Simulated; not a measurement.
# Electrostatic potential of O/Pb(110)

A slab of O/Pb(110) between vacuum on both sides (PBE, 3 × 5 k-points in the plane). The curve is the electrostatic potential energy of an electron, averaged over planes parallel to the surface; zero is the Fermi level.

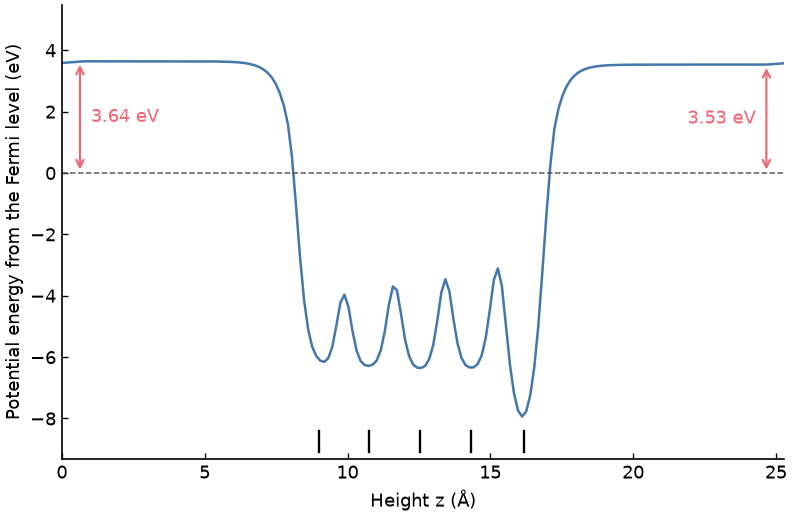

Away from the slab the potential is flat, and its height above the Fermi level is the work function: 3.53 eV on the upper face and 3.64 eV on the lower one. The difference of 0.11 eV is the step that the slab's dipole makes between its two sides. The ticks at the foot mark the five atomic layers, the adsorbate among them, 7.2 Å from the first to the last. There is one O atom to 34.7 Å² of surface. O sits on the upper face alone. The lower face is bare. Near the atoms the curve depends on how their cores are smoothed; only its flat parts count here. With so few layers the work function can still change by about a tenth of an eV as the slab grows.

Unless a measurement is named, the values are calculated.

Cost of the run (relaxation of atoms and DOS, PBE, Pb10O, 22 atoms, k-mesh 3×5×1, cutoff 420 eV): 7.3 min of wall time on 4 threads of Arm Neoverse V1, shared host.
